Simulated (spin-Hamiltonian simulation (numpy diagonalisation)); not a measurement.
# EPR of Cr⁵⁺ as the crystal turns

Each point is a computed resonance of Cr⁵⁺ at 34 GHz for one direction of the field in the xy plane. Spin S = 1/2; g = 1.9495, 1.9584 and 1.9572 along x, y and z. Nuclei are left out.

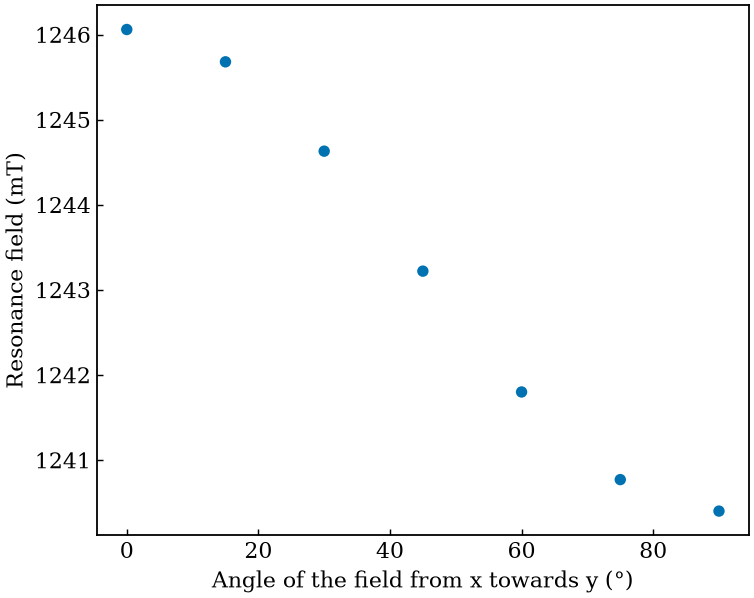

A spin 1/2 has one line at each angle. It sits at 1246.1 mT with the field along x and at 1240.4 mT along y, which gives g = 1.950 and 1.958 by hν = g μ_B B. In between g follows g² = gx² cos²θ + gy² sin²θ.
